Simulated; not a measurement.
# Metal on semiconductor: SiC/Zr, part 4 of 5

Aim: where the metal's Fermi level sits in the semiconductor's gap in SiC/Zr, and what the stack passes. The semiconductor is SiC zinc blende(111), undoped, with its far face capped by hydrogen, and the metal is Zr hcp(0001), in direct contact. After relaxation the nearest pair at the metal is Zr–Si at 3.08 Å, at a slant. The common net has a side of 3.097 Å, which strains the semiconductor by +0.0 % and the metal by -4.1 %, against typed lattice constants near PBE's. The first steps treat the bulk crystals alone.

PBE DFT, plane waves, PAW files (the session's first sound run).

So far. Step 4 (Relaxation): The largest force component on a free atom ends at 0.032 eV/Å. At one or more of this run's solves the program warned of density in the dipole ramp over its bound, where dipole, forces and levels can be off. Step 5 (T(E) from the semiconductor into the metal, atomic …): The semiconductor's channels close between -1.00 and +0.45 eV. In the worse lead the potential repeats within 17 meV, which the program lets pass.

### 6. The contact's transmission, atomic planes in the barrier 10, gap between the electrodes 15.2 Å

Level of this step: PBE DFT, plane waves, PAW files; ballistic transmission by layer matching between semi-infinite leads.

System of this step: SiC/Zr. The cell holds 37 atoms: 12 C, 12 Si, 12 Zr and 1 H. Its edges and angles: a = 3.097 Å, b = 3.097 Å, c = 75.709 Å, α = 90.0°, β = 90.0°, γ = 120.0°. Regions: left electrode, 14 atoms (7 C and 7 Si); barrier, 10 atoms (5 C and 5 Si); right electrode, 12 atoms (12 Zr). Vacuum lies along c.

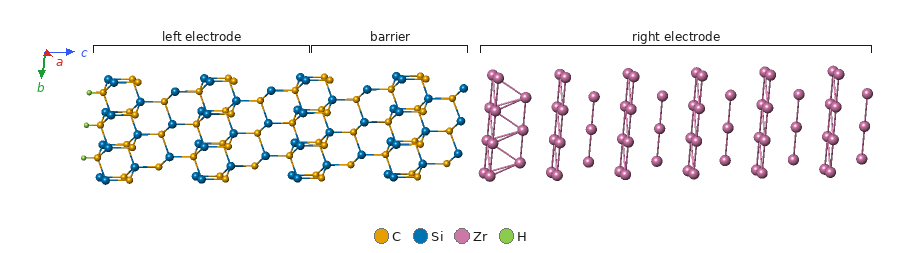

The cell of this step (carbon orange, silicon blue, zirconium pink, hydrogen green). 1×3×1 cells are drawn. Some periodic images of atoms are drawn too.

More semiconductor under the metal, by copies of a relaxed pair of planes.

input.yaml

```yaml
crystal:
  lattice:
    - [3.097, 0.0, 0.0]
    - [-1.5485, 2.6820806755, 0.0]
    - [0.0, 0.0, 75.709169564]
  atoms:
    - { symbol: C, position: [0.66666667, 0.33333333, 0.1069883615] }
    - { symbol: Si, position: [0.0, 0.0, 0.1153375395] }
    - { symbol: C, position: [0.0, 0.0, 0.1403881788] }
    - { symbol: Si, position: [0.33333333, 0.66666667, 0.1487373568] }
    - { symbol: C, position: [0.33333333, 0.66666667, 0.1737879961] }
    - { symbol: Si, position: [0.66666667, 0.33333333, 0.1821371741] }
    - { symbol: C, position: [0.66666667, 0.33333333, 0.2071878134] }
    - { symbol: Si, position: [0.0, 0.0, 0.2155369914] }
    - { symbol: C, position: [0.0, 0.0, 0.2405876307] }
    - { symbol: Si, position: [0.33333333, 0.66666667, 0.2489368087] }
    - { symbol: C, position: [0.33333333, 0.66666667, 0.273987448] }
    - { symbol: Si, position: [0.66666667, 0.33333333, 0.282336626] }
    - { symbol: C, position: [0.66666667, 0.33333333, 0.3073825854] }
    - { symbol: Si, position: [0.0, 0.0, 0.31572933] }
    - { symbol: C, position: [0.0, 0.0, 0.3408036345] }
    - { symbol: Si, position: [0.33333333, 0.66666667, 0.3491453722] }
    - { symbol: C, position: [0.33333333, 0.66666667, 0.3742113812] }
    - { symbol: Si, position: [0.66666667, 0.33333333, 0.3825413208] }
    - { symbol: C, position: [0.66666667, 0.33333333, 0.4076038986] }
    - { symbol: Si, position: [0.0, 0.0, 0.4159338382] }
    - { symbol: C, position: [0.0, 0.0, 0.440996416] }
    - { symbol: Si, position: [0.33333333, 0.66666667, 0.4493263556] }
    - { symbol: C, position: [0.33333333, 0.66666667, 0.4743889334] }
    - { symbol: Si, position: [0.66666667, 0.33333333, 0.4833582143] }
    - { symbol: Zr, position: [0.0, 0.0, 0.5165217392] }
    - { symbol: Zr, position: [0.33333333, 0.66666667, 0.5509758078] }
    - { symbol: Zr, position: [0.0, 0.0, 0.5867070721] }
    - { symbol: Zr, position: [0.33333333, 0.66666667, 0.6223552777] }
    - { symbol: Zr, position: [0.0, 0.0, 0.6580034833] }
    - { symbol: Zr, position: [0.33333333, 0.66666667, 0.6936516888] }
    - { symbol: Zr, position: [0.0, 0.0, 0.7292998944] }
    - { symbol: Zr, position: [0.33333333, 0.66666667, 0.7649480999] }
    - { symbol: Zr, position: [0.0, 0.0, 0.8005963055] }
    - { symbol: Zr, position: [0.33333333, 0.66666667, 0.8362445111] }
    - { symbol: Zr, position: [0.0, 0.0, 0.8718927166] }
    - { symbol: Zr, position: [0.33333333, 0.66666667, 0.9075409222] }
    - { symbol: H, position: [0.66666667, 0.33333333, 0.0924590778] }
kpoints:
  mp_grid: { grid: [12, 12, 1] }
scf:
  occupations: { method: fermi_dirac, width: 0.1 }
  max_iter: 150
hamiltonian:
  xc: pbe
efield:
  axis: 3
  dipole_correction: true
output:
  transmission:
    kmesh: [18, 18]
    e_range: [-2.5, 2.5]
    de: 0.05
    leads: [[5, 7], [30, 32]]
  dos: { projected: true, e_range: [-6, 5], de: 0.05 }
  write_potential: true
  write_density: true
  volumetric_format: npy
```

The run is started by

```bash
$ dft run input.yaml --threads 8 --pin off --max-ram 16384MiB --backend cpu --events-out ev --progress --plain --runs-dir out
```

Numbers of over 12 decimals in the logs are rounded to 6 here.

Log:

```text
[...]
Crystal: 37 atoms, lattice volume = 628.871 Å³
Basis set: ecut = 420 eV, 12253 PW (Γ)
Bands: 158, of which v1, the nominal top of the filled ones, is band 121 counted from 1 (120 counted from 0)
Symmetry: 6 space group operations
[...]
k-points: 19 of 144 (time reversal used)
[...]
SCF iter   1: F=—  HF=-60866.482036 eV  |F-HF|=—  |Δ(HF+E_count)|=         —  Δρ=6.28e-3  dr2=6.38e1  ethr=1.77e-3  p=-0.050 e·Å  D=-1.43e-2 V/Å  ΔV_dip=1.09 eV  dr2_dipole=2.68e1  V_vac-E_F(+/−)=4.08/3.22 eV  ⟨swp⟩=10.3  Hψ=16224  notcnv=0  defer=40
[...]
SCF iter  19: F=-60866.289702 eV  HF=-60866.289702 eV  |F-HF|=2.15e-8  |Δ(HF+E_count)|=   4.43e-9  Δρ=1.31e-6  dr2=3.75e-8  ethr=4.15e-11  p=-0.042 e·Å  D=-1.21e-2 V/Å  ΔV_dip=0.91 eV  dr2_dipole=4.97e-9  V_vac-E_F(+/−)=3.97/3.28 eV  ⟨swp⟩=3.4  Hψ=5401  notcnv=0
[...]
SCF 1 converged in 19 iterations: F = -60866.289702 eV  dr2 = 3.75e-8
[...]
transmission: 241 of 2405 steps passed
transmission: 481 of 2405 steps passed
[...]
transmission: 2405 of 2405 steps passed
[...]
SCF converged after 19 iterations
Free energy (F): -60866.289702 eV
[...]
Internal energy: -60865.790443 eV  (E = F + TS)
E sigma→0 (E₀):  -60866.040073 eV
Entropy (-TS):   -0.499259 eV (-13.493 meV/atom)
Fermi energy:    9.737094 eV
Dipole field:    D = -0.012110 V/Å  (p = -0.042087 e·Å, saw-weighted, corrected)
Work function:   Φ+ = 3.9678 eV (in doubt: plateau slope 1.4e0 eV/Å)   Φ− = 3.2801 eV (in doubt: plateau slope 1.8e-2 eV/Å)
[...]
--- Band table (eV; the first three rows and the last of 19) ---
  k-point 0: bands = [... 117 lower, 10.0320, 10.0827, 10.2647, 10.3960, 10.7682, 10.7682, 10.7805, 10.7805, ... 33 higher]
  k-point 1: bands = [... 117 lower, 9.9729, 10.0070, 10.0309, 10.1083, 10.5148, 10.5404, 10.5661, 10.6128, ... 33 higher]
  k-point 2: bands = [... 117 lower, 9.6956, 9.7385, 9.7987, 9.8469, 9.9964, 10.0613, 10.1851, 10.2435, ... 33 higher]
  k-point 18: bands = [... 117 lower, 8.8855, 8.9362, 9.1558, 9.8399, 9.8461, 9.8546, 9.8562, 9.8675, ... 33 higher]
--- Transmission ---
  basis      : 73 plane waves across, 65 finite elements along
  points     : 37, standing for a mesh of 18 x 18
[...]
channels       : 0.000000e0 a spin
[...]
slowest decay  : 0.1651 /Å at (0.5000, 0.0000)
[...]
channels       : 6.820988e-1 a spin
[...]
slowest decay  : 0.0019 /Å at (0.1111, 0.1111)
  junction   : crystal 0 to crystal 1, 22.01 to 53.17 Å
    transmission   : 0.000000e0 a spin
[...]
```

The job ended after 6.2 min (8 threads of Intel Xeon at 2.10GHz (Emerald Rapids), shared host; peak memory 4.7 GiB).

Numbers from this step:

- free energy: -60866.2897 eV
- Fermi energy: 9.737 eV
- potential step in the lower lead: 6.1 meV

One spin. The transmission, zone mean by energy, zero at the Fermi level:

```tsv
energy (eV)	transmission, zone mean
-2.5000	0.510
-2.2500	0.427
-2.2000	0.448
-2.0000	0.279
-1.7500	0.115
-1.5000	0.0114
-1.2500	0
-1.0000	0
-0.7500	0
-0.5000	0
-0.2500	0
0.0000	0
0.2500	0
0.5000	0.00844
0.7000	0.0601
0.7500	0.0446
1.0000	0.0480
1.2500	0.138
1.5000	0.147
1.5500	0.154
1.7500	0.124
2.0000	0.119
2.2500	0.0955
2.5000	0.0963
```

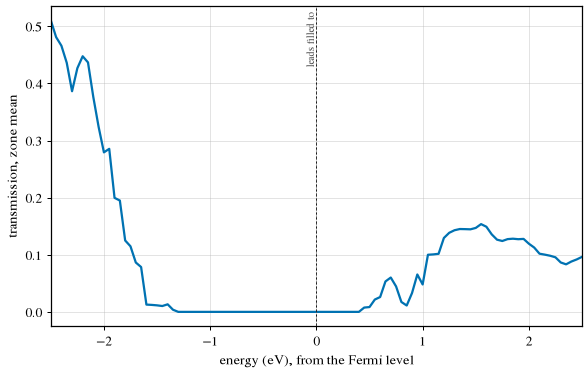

Transmission, zone mean against energy.

One spin. Table of open channels, zone mean by energy, zero at the Fermi level:

```tsv
energy (eV)	lower lead	upper lead
-2.500	1.52	1.01
-2.000	1.05	0.75
-1.500	0.472	0.645
-1.000	0.0648	0.917
-0.500	0	1.19
0.000	0	0.682
0.500	0.00926	1.27
1.000	0.120	0.880
1.500	0.269	1.02
2.000	0.398	1.29
2.500	0.602	1.18
```

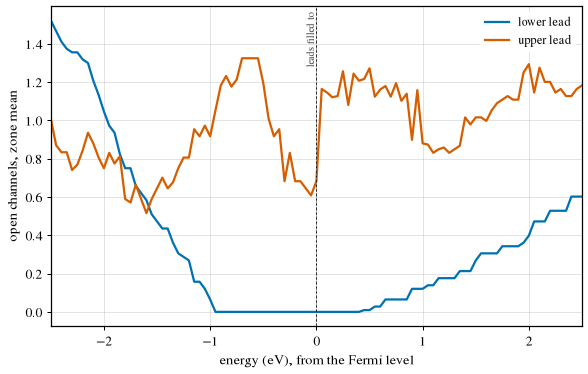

Open channels, zone mean, plotted against energy.

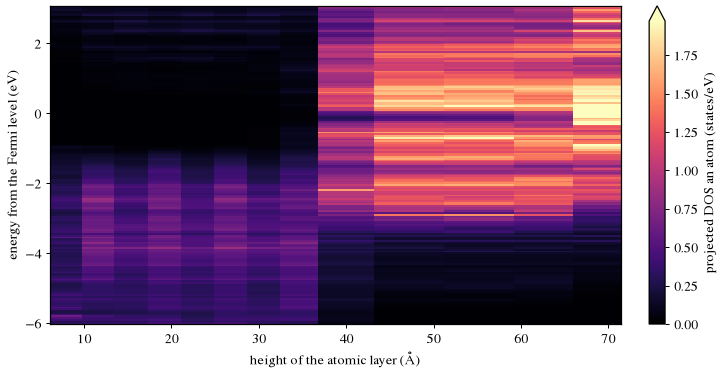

Projected DOS an atom over height of the atomic layer and energy from the Fermi level. Layers: H C Si C Si C Si C Si C Si C Si C Si C Si C Si C Si C Si C Si Zr Zr Zr Zr Zr Zr Zr Zr Zr Zr Zr Zr; projections on atoms miss part of the total, and the computed bands can run out at the top of the range; a column is the mean of 3 neighbouring layers, the last of those left over.

The semiconductor's channels close between -1.00 and +0.45 eV. In the worse lead the potential repeats within 17 meV, which the program lets pass. At one or more of this run's solves the program warned of density in the dipole ramp over its bound, where dipole, forces and levels can be off.

### 7. The first cell with another functional

This step: PBEsol DFT, plane waves, PAW files; ballistic transmission by layer matching between semi-infinite leads.

System of this step: SiC/Zr. The cell holds 33 atoms: 10 C, 10 Si, 12 Zr and 1 H. Cell: a = 3.097 Å, b = 3.097 Å, c = 70.653 Å, α = 90.0°, β = 90.0°, γ = 120.0°. Regions: left electrode, 14 atoms (7 C and 7 Si); barrier, 6 atoms (3 C and 3 Si); right electrode, 12 atoms (12 Zr). Vacuum lies along c.

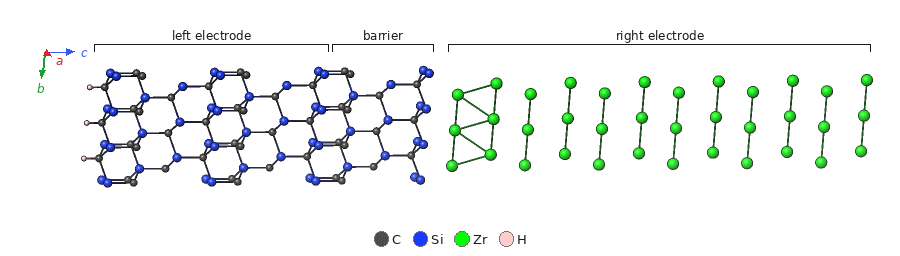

The cell of this step (carbon dark grey, silicon blue, zirconium green, hydrogen pink). Bonds to atoms that aren't drawn are left out. 1×3×1 cells are drawn. Some periodic images of atoms are drawn too.

The first cell is run again with another functional of like gap, which tests the alignment more than the gap.

input.yaml

```yaml
crystal:
  lattice:
    - [3.097, 0.0, 0.0]
    - [-1.5485, 2.6820806755, 0.0]
    - [0.0, 0.0, 70.6529300386]
  atoms:
    - { symbol: C, position: [0.66666667, 0.33333333, 0.1146449269] }
    - { symbol: Si, position: [0.0, 0.0, 0.1235916094] }
    - { symbol: C, position: [0.0, 0.0, 0.1504349844] }
    - { symbol: Si, position: [0.33333333, 0.66666667, 0.159381667] }
    - { symbol: C, position: [0.33333333, 0.66666667, 0.186225042] }
    - { symbol: Si, position: [0.66666667, 0.33333333, 0.1951717245] }
    - { symbol: C, position: [0.66666667, 0.33333333, 0.2220150995] }
    - { symbol: Si, position: [0.0, 0.0, 0.2309617821] }
    - { symbol: C, position: [0.0, 0.0, 0.2578051571] }
    - { symbol: Si, position: [0.33333333, 0.66666667, 0.2667518396] }
    - { symbol: C, position: [0.33333333, 0.66666667, 0.2935952146] }
    - { symbol: Si, position: [0.66666667, 0.33333333, 0.3025418971] }
    - { symbol: C, position: [0.66666667, 0.33333333, 0.3293802574] }
    - { symbol: Si, position: [0.0, 0.0, 0.3383243323] }
    - { symbol: C, position: [0.0, 0.0, 0.3651930662] }
    - { symbol: Si, position: [0.33333333, 0.66666667, 0.3741317759] }
    - { symbol: C, position: [0.33333333, 0.66666667, 0.4009916205] }
    - { symbol: Si, position: [0.66666667, 0.33333333, 0.4099176879] }
    - { symbol: C, position: [0.66666667, 0.33333333, 0.4367738557] }
    - { symbol: Si, position: [0.0, 0.0, 0.4463850184] }
    - { symbol: Zr, position: [0.33333333, 0.66666667, 0.4819218735] }
    - { symbol: Zr, position: [0.66666667, 0.33333333, 0.5188416293] }
    - { symbol: Zr, position: [0.33333333, 0.66666667, 0.5571299826] }
    - { symbol: Zr, position: [0.66666667, 0.33333333, 0.5953293331] }
    - { symbol: Zr, position: [0.33333333, 0.66666667, 0.6335286836] }
    - { symbol: Zr, position: [0.66666667, 0.33333333, 0.6717280342] }
    - { symbol: Zr, position: [0.33333333, 0.66666667, 0.7099273847] }
    - { symbol: Zr, position: [0.66666667, 0.33333333, 0.7481267352] }
    - { symbol: Zr, position: [0.33333333, 0.66666667, 0.7863260857] }
    - { symbol: Zr, position: [0.66666667, 0.33333333, 0.8245254362] }
    - { symbol: Zr, position: [0.33333333, 0.66666667, 0.8627247867] }
    - { symbol: Zr, position: [0.66666667, 0.33333333, 0.9009241372] }
    - { symbol: H, position: [0.66666667, 0.33333333, 0.0990758628] }
kpoints:
  mp_grid: { grid: [12, 12, 1] }
scf:
  occupations: { method: fermi_dirac, width: 0.1 }
  max_iter: 150
hamiltonian:
  xc: pbesol
efield:
  axis: 3
  dipole_correction: true
output:
  transmission:
    kmesh: [18, 18]
    e_range: [-2.5, 2.5]
    de: 0.05
    leads: [[5, 7], [26, 28]]
  dos: { projected: true, e_range: [-6, 5], de: 0.05 }
  write_potential: true
  write_density: true
  volumetric_format: npy
```

Log:

```text
[...]
Crystal: 33 atoms, lattice volume = 586.872 Å³
Basis set: ecut = 420 eV, 11421 PW (Γ)
Bands: 146, of which v1, the nominal top of the filled ones, is band 113 counted from 1 (112 counted from 0)
Symmetry: 6 space group operations
[...]
k-points: 19 of 144 (time reversal used)
[...]
SCF iter   1: F=—  HF=-58245.021264 eV  |F-HF|=—  |Δ(HF+E_count)|=         —  Δρ=8.02e-3  dr2=4.42e1  ethr=1.77e-3  p=-0.062 e·Å  D=-1.91e-2 V/Å  ΔV_dip=1.35 eV  dr2_dipole=1.35e1  V_vac-E_F(+/−)=4.40/3.15 eV  ⟨swp⟩=10.2  Hψ=14901  notcnv=0  defer=19
[...]
SCF iter  25: F=-58244.792840 eV  HF=-58244.792840 eV  |F-HF|=1.03e-7  |Δ(HF+E_count)|=   1.30e-6  Δρ=2.74e-6  dr2=9.33e-8  ethr=4.44e-11  p=-0.047 e·Å  D=-1.44e-2 V/Å  ΔV_dip=1.02 eV  dr2_dipole=6.07e-8  V_vac-E_F(+/−)=4.20/3.29 eV  ⟨swp⟩=18.4  Hψ=11157  notcnv=0
[...]
SCF 1 converged in 25 iterations: F = -58244.792840 eV  dr2 = 9.33e-8
[...]
transmission: 223 of 2220 steps passed
transmission: 445 of 2220 steps passed
[...]
transmission: 2220 of 2220 steps passed
[...]
SCF converged after 25 iterations
Free energy (F): -58244.792840 eV
[...]
Internal energy: -58244.289111 eV  (E = F + TS)
E sigma→0 (E₀):  -58244.540975 eV
Entropy (-TS):   -0.503730 eV (-15.265 meV/atom)
Fermi energy:    9.593618 eV
Dipole field:    D = -0.014578 V/Å  (p = -0.047281 e·Å, saw-weighted, corrected)
Work function:   Φ+ = 4.2078 eV (in doubt: plateau slope 6.9e-1 eV/Å)   Φ− = 3.2841 eV
[...]
--- Band table (eV; the first three rows and the last of 19) ---
  k-point 0: bands = [... 109 lower, 9.8899, 9.9478, 10.1364, 10.2688, 10.6225, 10.6225, 10.6341, 10.6341, ... 29 higher]
  k-point 1: bands = [... 109 lower, 9.8325, 9.8637, 9.8902, 9.9783, 10.3693, 10.3943, 10.4208, 10.4669, ... 29 higher]
  k-point 2: bands = [... 109 lower, 9.5513, 9.5913, 9.6507, 9.6999, 9.8524, 9.9156, 10.0394, 10.0996, ... 29 higher]
  k-point 18: bands = [... 109 lower, 8.7451, 8.7941, 9.0169, 9.6978, 9.7111, 9.7214, 9.7231, 9.7292, ... 29 higher]
--- Transmission ---
  basis      : 73 plane waves across, 60 finite elements along
  points     : 37, standing for a mesh of 18 x 18
[...]
channels       : 0.000000e0 a spin
[...]
slowest decay  : 0.1516 /Å at (0.5000, 0.0000)
[...]
channels       : 6.820988e-1 a spin
[...]
slowest decay  : 0.0034 /Å at (0.1111, 0.1111)
  junction   : crystal 0 to crystal 1, 19.48 to 48.11 Å
    transmission   : 0.000000e0 a spin
[...]
```

Wall time 5 min (8 threads); peak memory 4.2 GiB.

This step gave:

| Item | Value |
| --- | --- |
| free energy | -58244.7928 eV |
| Fermi energy | 9.594 eV |
| potential step in the lower lead | 4.3 meV |
| potential step in the upper lead | 16.6 meV |

One spin. Transmission, zone mean against energy, zero at the Fermi level:

```tsv
energy (eV)	transmission, zone mean
-2.5000	0.506
-2.2500	0.434
-2.2000	0.454
-2.0000	0.284
-1.7500	0.124
-1.5000	0.0192
-1.2500	0
-1.0000	0
-0.7500	0
-0.5000	0
-0.2500	0
0.0000	0
0.2500	0
0.5000	0.0233
0.6500	0.0620
0.7500	0.0436
1.0000	0.0459
1.2500	0.143
1.5000	0.162
1.5500	0.162
1.7500	0.132
2.0000	0.132
2.2500	0.0966
2.5000	0.103
```

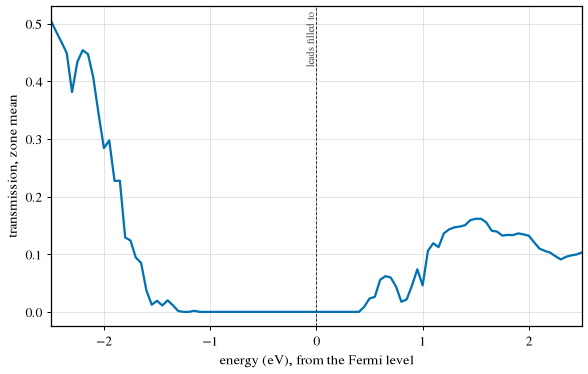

Transmission, zone mean against energy.

One spin. The open channels, zone mean by energy, zero at the Fermi level:

```tsv
energy (eV)	lower lead	upper lead
-2.5000	1.56	1
-2.2500	1.35	0.769
-2.0000	1.13	0.731
-1.7500	0.75	0.571
-1.5000	0.509	0.645
-1.2500	0.306	0.843
-1.0000	0.120	0.972
-0.7500	0	1.21
-0.5000	0	1.19
-0.2500	0	0.830
0.0000	0	0.682
0.2500	0	1.24
0.5000	0.0278	1.23
0.7500	0.0648	1.19
1.0000	0.139	0.880
1.2500	0.176	0.830
1.5000	0.306	1.02
1.7500	0.343	1.11
2.0000	0.472	1.33
2.2500	0.528	1.15
2.5000	0.602	1.20
```

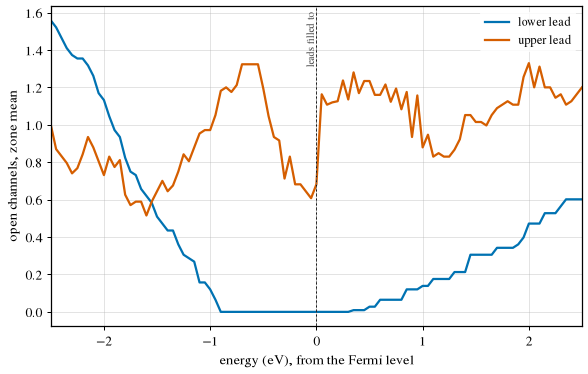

Open channels, zone mean, plotted against energy.

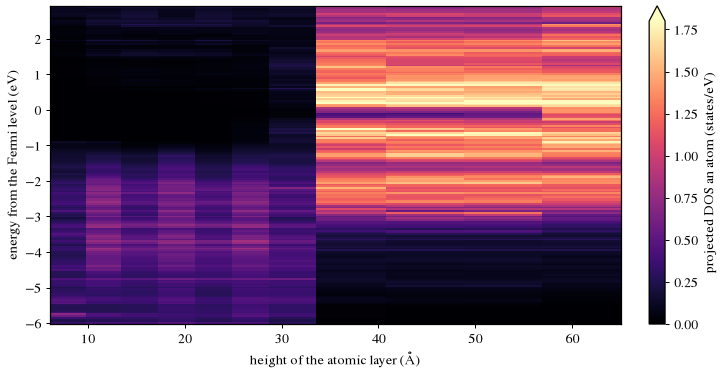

Projected DOS an atom over height of the atomic layer and energy from the Fermi level. Layers: H C Si C Si C Si C Si C Si C Si C Si C Si C Si C Si Zr Zr Zr Zr Zr Zr Zr Zr Zr Zr Zr Zr; projections on atoms miss part of the total, and the computed bands can run out at the top of the range; a column is the mean of 3 neighbouring layers, the last of those left over.

The semiconductor's channels close between -0.95 and +0.35 eV. In the worse lead the potential repeats within 17 meV, which the program lets pass. At one or more of this run's solves the program warned of density in the dipole ramp over its bound, where dipole, forces and levels can be off.

(Continued in part 5 of 5.)

[Logs are printed without paths, hosts, clocks, repeated set-up lines and the standing remarks that a program may print on its own settings, such as how far it seeks lower states.]

[Hosts, paths, dates, database ids (printed as entryN), source tags and the programs' standing remarks are cut or masked in the printed files.]
